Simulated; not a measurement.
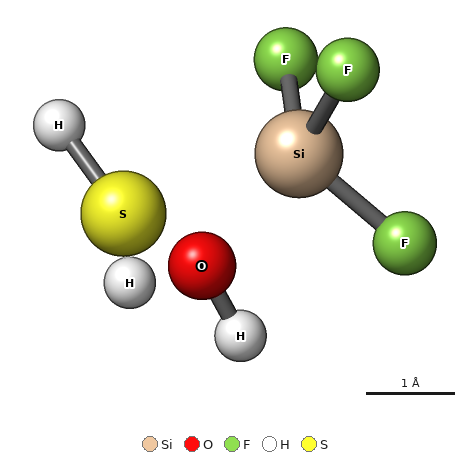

Figure 1. The structure as given in the input (ball-and-stick view, seen at a tilt). Bond lengths as drawn: F–Si 1.58 to 1.60 Å, H–O 0.96 Å and H–S 1.33 Å.

**Run report: SiH3SOF3, geometry relaxation (part 1 of 2)**

System: SiH3SOF3.
Method: RHF/def2-SVP.

The input holds or restrains some coordinates. It belongs to a series of runs on one base structure; here: pulled along the bonds that form and break, towards end A.

### Input
```yaml
crystal:
  periodic: [false, false, false]
  atoms:
    - { symbol: Si, position_ang: [-0.6715, -0.1506, -0.5693] }
    - { symbol: O, position_ang: [0.9948, 0.9983, -0.1532] }
    - { symbol: F, position_ang: [0.0972, -0.6648, -1.8551] }
    - { symbol: F, position_ang: [-1.5062, 1.1923, -0.702] }
    - { symbol: F, position_ang: [-1.8648, -1.2111, -0.5661] }
    - { symbol: H, position_ang: [1.0726, 0.492, 1.0118] }
    - { symbol: S, position_ang: [0.1021, -0.832, 1.7314] }
    - { symbol: H, position_ang: [0.8716, 1.9489, -0.1507] }
    - { symbol: H, position_ang: [0.9042, -1.7731, 1.2531] }
basis:
  gaussian: { orbitals: def2-SVP }
hamiltonian:
  xc: hf
relax:
  f_tol: 0.15
  max_steps: 25
  restrain:
    - { distance: [0, 6], at: 3.46, k: 30.0 }
    - { distance: [5, 1], at: 2.27, k: 30.0 }
    - { distance: [0, 1], at: 1.77, k: 30.0 }
    - { distance: [5, 6], at: 1.36, k: 30.0 }
```

Machine: 2 threads of Arm Neoverse N1, 98 GiB of memory available, shared host.

Launched with:
```bash
dft run input.yaml --threads 2 --pin off --max-ram 3072MiB --backend cpu --events-out ev --progress --plain --runs-dir out
```

### The program's output
```
The last accepted step is kept in [file] (removed where the run ends without a failure and the disk answers)
Engine: dft, aarch64-unknown-linux-gnu
Functional definition: HF
  exchange = exact_x
  correlation = 0
1068 factors; integrals over basis functions are off by at most 4.5e-4 eV
mean field evaluation 1: about -28867.4289 eV, gradient 4.7e1 eV
mean field evaluation 2: about -28867.4637 eV, gradient 4.7e1 eV
mean field evaluation 4: about -28871.5643 eV, gradient 2.8e0 eV
mean field evaluation 8: about -28871.5996 eV, gradient 9.8e-2 eV
mean field -28871.59969703 eV, -1061.0117189928 hartree, gradient 1.3e-5 eV, S^2 0.000000; 0 other end points of the search recorded, 0 dependent functions left out
the calculation of the forces begins
reference -28871.59969703 eV, -1061.0117189928 hartree; 34, 34 occupied and 73, 73 virtual orbitals, 1068 factors
relax step   1: F+E_penalty+E_count = -28871.59969703 eV  Δ(F+E_penalty+E_count) = +0.000e0 eV  max|allowed force component| = 3.080e0 eV/Å  E_restraint = 32.26513524 eV  max|allowed force component, restraints' pulls added| = 2.952e1 eV/Å  Δτ_max = 0.0000 Å  (36 SCF iters, accepted)
  distance Si 0 - S 6 = 2.5211 Å
  distance H 5 - O 1 = 1.2726 Å
  distance Si 0 - O 1 = 2.0663 Å
  distance H 5 - S 6 = 1.7924 Å
these checks for a lower state are left out or cut short: starts, cluster_reference, orbital_swaps, neighbouring_geometries, increment
1068 factors; integrals over basis functions are off by at most 4.5e-4 eV
mean field evaluation 16: about -28870.9892 eV, gradient 4.6e-1 eV
mean field -28870.98960125 eV, -1060.9892983865 hartree, gradient 3.7e-5 eV, S^2 0.000000; 0 other end points of the search recorded, 0 dependent functions left out
[... from here on the field's lines of each further geometry are left out, up to the last ...]
relax step   2: F+E_penalty+E_count = -28870.98960125 eV  Δ(F+E_penalty+E_count) = +6.101e-1 eV  max|allowed force component| = 2.296e0 eV/Å  E_restraint = 15.27727185 eV  max|allowed force component, restraints' pulls added| = 2.296e1 eV/Å  Δτ_max = 0.1949 Å  (40 SCF iters, accepted)
relax step   3: F+E_penalty+E_count = -28871.48716083 eV  Δ(F+E_penalty+E_count) = -4.976e-1 eV  max|allowed force component| = 2.463e0 eV/Å  E_restraint = 5.47636413 eV  max|allowed force component, restraints' pulls added| = 1.298e1 eV/Å  Δτ_max = 0.1949 Å  (41 SCF iters, accepted)
relax step   4: F+E_penalty+E_count = -28872.32719261 eV  Δ(F+E_penalty+E_count) = -8.400e-1 eV  max|allowed force component| = 2.159e0 eV/Å  E_restraint = 0.46990777 eV  max|allowed force component, restraints' pulls added| = 3.975e0 eV/Å  Δτ_max = 0.1947 Å  (39 SCF iters, accepted)
relax step   5: F+E_penalty+E_count = -28873.11126590 eV  Δ(F+E_penalty+E_count) = -7.841e-1 eV  max|allowed force component| = 2.682e0 eV/Å  E_restraint = 0.09056971 eV  max|allowed force component, restraints' pulls added| = 1.105e0 eV/Å  Δτ_max = 0.1930 Å  (33 SCF iters, accepted)
relax step   6: F+E_penalty+E_count = -28873.35381517 eV  Δ(F+E_penalty+E_count) = -2.425e-1 eV  max|allowed force component| = 2.475e0 eV/Å  E_restraint = 0.09235448 eV  max|allowed force component, restraints' pulls added| = 9.289e-1 eV/Å  Δτ_max = 0.2000 Å  (34 SCF iters, accepted)
relax step   7: F+E_penalty+E_count = -28873.71579091 eV  Δ(F+E_penalty+E_count) = -3.620e-1 eV  max|allowed force component| = 2.047e0 eV/Å  E_restraint = 0.09972072 eV  max|allowed force component, restraints' pulls added| = 6.537e-1 eV/Å  Δτ_max = 0.1944 Å  (33 SCF iters, accepted)
relax step   8: F+E_penalty+E_count = -28873.95521393 eV  Δ(F+E_penalty+E_count) = -2.394e-1 eV  max|allowed force component| = 2.203e0 eV/Å  E_restraint = 0.10845740 eV  max|allowed force component, restraints' pulls added| = 4.458e-1 eV/Å  Δτ_max = 0.1949 Å  (29 SCF iters, accepted)
relax step   9: F+E_penalty+E_count = -28874.05017376 eV  Δ(F+E_penalty+E_count) = -9.496e-2 eV  max|allowed force component| = 1.895e0 eV/Å  E_restraint = 0.11499909 eV  max|allowed force component, restraints' pulls added| = 3.430e-1 eV/Å  Δτ_max = 0.1999 Å  (29 SCF iters, accepted)
relax step  10: F+E_penalty+E_count = -28874.12743416 eV  Δ(F+E_penalty+E_count) = -7.726e-2 eV  max|allowed force component| = 2.068e0 eV/Å  E_restraint = 0.10941473 eV  max|allowed force component, restraints' pulls added| = 6.873e-1 eV/Å  Δτ_max = 0.1954 Å  (29 SCF iters, accepted)
relax step  11: F+E_penalty+E_count = -28874.20676002 eV  Δ(F+E_penalty+E_count) = -7.933e-2 eV  max|allowed force component| = 1.972e0 eV/Å  E_restraint = 0.09897584 eV  max|allowed force component, restraints' pulls added| = 5.970e-1 eV/Å  Δτ_max = 0.1950 Å  (29 SCF iters, accepted)
relax step  12: F+E_penalty+E_count = -28874.27434565 eV  Δ(F+E_penalty+E_count) = -6.759e-2 eV  max|allowed force component| = 1.622e0 eV/Å  E_restraint = 0.10250150 eV  max|allowed force component, restraints' pulls added| = 1.978e-1 eV/Å  Δτ_max = 0.2000 Å  (30 SCF iters, accepted)
relax step  13: F+E_penalty+E_count = -28874.28196316 eV  Δ(F+E_penalty+E_count) = -7.618e-3 eV  max|allowed force component| = 1.567e0 eV/Å  E_restraint = 0.10273025 eV  max|allowed force component, restraints' pulls added| = 1.195e-1 eV/Å  Δτ_max = 0.0843 Å  (24 SCF iters, accepted)
relax step  14: F+E_penalty+E_count = -28874.27904121 eV  Δ(F+E_penalty+E_count) = +2.922e-3 eV  max|allowed force component| = 1.543e0 eV/Å  E_restraint = 0.09753014 eV  max|allowed force component, restraints' pulls added| = 5.184e-1 eV/Å  Δτ_max = 0.1950 Å  (29 SCF iters, accepted)
the calculation of the forces begins
reference -28874.29140657 eV, -1061.1106374939 hartree; 34, 34 occupied and 73, 73 virtual orbitals, 1069 factors
relax step  15: F+E_penalty+E_count = -28874.29140657 eV  Δ(F+E_penalty+E_count) = -1.237e-2 eV  max|allowed force component| = 1.545e0 eV/Å  E_restraint = 0.10106423 eV  max|allowed force component, restraints' pulls added| = 8.290e-2 eV/Å  Δτ_max = 0.1108 Å  (23 SCF iters, accepted)
```

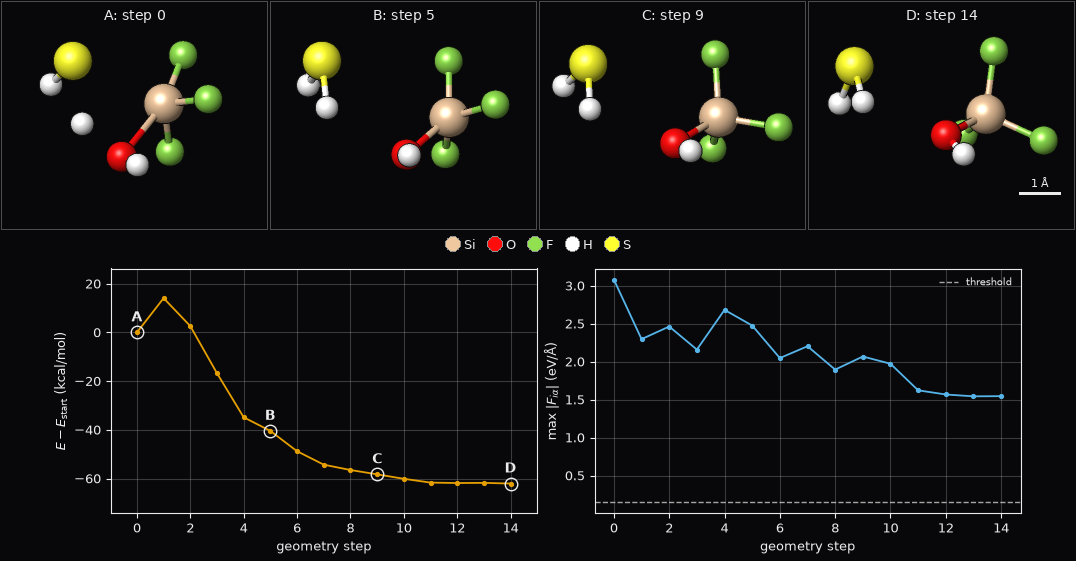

Figure 2. Frames of the restrained relaxation (ball-and-stick view, seen at a tilt) above the curves, on which the letters mark them (the first geometry is step 0 here and step 1 in the log).

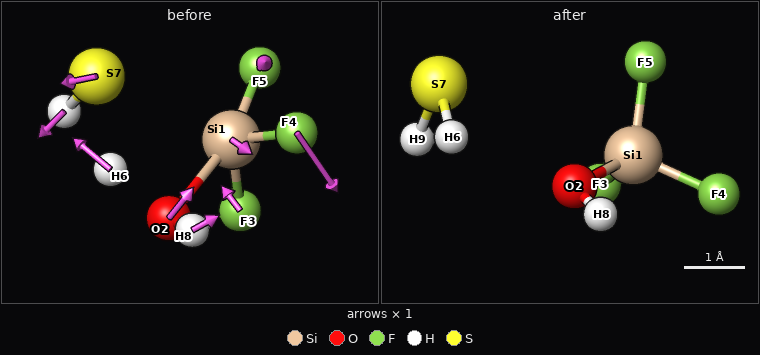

Figure 3. Before (left) and after (right) the restrained relaxation, at one scale (ball-and-stick view, seen at a tilt). The pink arrows give the displacements, at true length. After 14 geometry steps the energy has fallen by 62.1 kcal/mol. Largest force component: 3.1 eV/Å at the start, 1.5 eV/Å at the end. F4 moves most after the best rigid fit: 1.43 Å. By element the largest moves are F 1.43 Å, H 0.90 Å, S 0.78 Å, O 0.75 Å, Si 0.51 Å. Among the contacts that change: H6–S7 1.792 → 1.347 Å, Si1–O2 2.066 → 1.689 Å, Si1–F5 1.596 → 1.572 Å, O2–H8 0.959 → 0.947 Å. New bonds form: H6–S7 (1.79 → 1.35 Å). Among the angles that change: O2–Si1–F5 166.3° → 112.6°, O2–Si1–F3 87.3° → 111.3°, O2–Si1–F4 88.3° → 107.7°. (Atoms are counted from 1 in the order of the input.)

```
  distance Si 0 - S 6 = 3.4665 Å
  distance H 5 - O 1 = 2.2759 Å
  distance Si 0 - O 1 = 1.6894 Å
  distance H 5 - S 6 = 1.3470 Å
1069 factors; integrals over basis functions are off by at most 8.9e-4 eV
mean field -28874.29140657 eV, -1061.1106374939 hartree, gradient 4.6e-5 eV, S^2 0.000000; 1 other end points of the search recorded, 0 dependent functions left out
the calculation of the forces begins
reference -28874.29140657 eV, -1061.1106374939 hartree; 34, 34 occupied and 73, 73 virtual orbitals, 1069 factors
Total energy: -28874.29140657 eV, -1061.1106374939 hartree
Atom 0 at    -0.731045     0.259986    -0.865292 Å, force     1.375883     1.433637     1.222182 eV/Å
Atom 1 at     0.305734     1.241414     0.038053 Å, force    -1.545323    -1.257410    -1.437347 eV/Å
Atom 2 at     0.020450    -1.002794    -1.425415 Å, force     0.003532     0.000998    -0.028352 eV/Å
Atom 3 at    -1.237243     1.106868    -2.103202 Å, force     0.014644     0.017970    -0.014674 eV/Å
Atom 4 at    -2.005777    -0.178816    -0.056617 Å, force     0.014846     0.006205    -0.014184 eV/Å
Atom 5 at     1.116520    -0.163602     1.634315 Å, force    -0.078884    -0.444135     0.169307 eV/Å
Atom 6 at     0.626580    -1.398002     1.859512 Å, force     0.172024     0.258088     0.124328 eV/Å
Atom 7 at     0.340996     2.151410    -0.222609 Å, force     0.010848    -0.004116     0.005931 eV/Å
Atom 8 at     1.563785    -2.016563     1.141156 Å, force     0.032430    -0.011237    -0.027190 eV/Å
Dipole moment:     0.326652     0.441871    -0.103798 e Å
```

### Trajectory as extended XYZ (Å, eV, eV/Å), 15 frames, from step=1 to step=15
```
9
Properties=species:S:1:pos:R:3:forces:R:3 step=1 energy=-28871.59970
Si   -0.6715   -0.1506   -0.5693    1.5415   0.0973   1.5945
O     0.9948    0.9983   -0.1532   -1.0348  -1.6030   2.8815
F     0.0972   -0.6648   -1.8551    0.1377   0.0289   0.0434
F    -1.5062    1.1923   -0.7020    0.1108   0.1653   0.0966
F    -1.8648   -1.2111   -0.5661   -0.0225   0.0141   0.1274
H     1.0726    0.4920    1.0118   -0.5244   1.1652  -3.0802
S     0.1021   -0.8320    1.7314   -0.4521   0.9490  -1.5789
H     0.8716    1.9489   -0.1507    0.0544  -0.4648  -0.0141
H     0.9042   -1.7731    1.2531    0.1894  -0.3520  -0.0701
```

Timing: the run behind this (9 atoms in its input) took 44 s (wall time) on 2 threads of Arm Neoverse N1. The machine was shared with other jobs. The program was a development build.
